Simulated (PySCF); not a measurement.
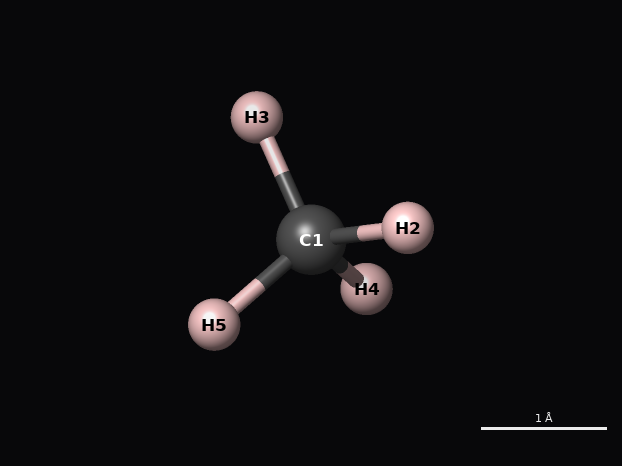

Numbered structure. The geometry was computed by an optimisation with PBE0-D4/def2-TZVP. No frequency run is at hand to confirm it as a minimum.

What are the angles H2–C1–H3?

| angle | degrees |
| --- | --- |
| H2–C1–H3 | 109.5 |

A run of the PBE0-D4/def2-TZVP relaxation behind this (5 atoms in its input) took 2.3 s on 4 threads of Arm Neoverse V2. The host was shared with other jobs.
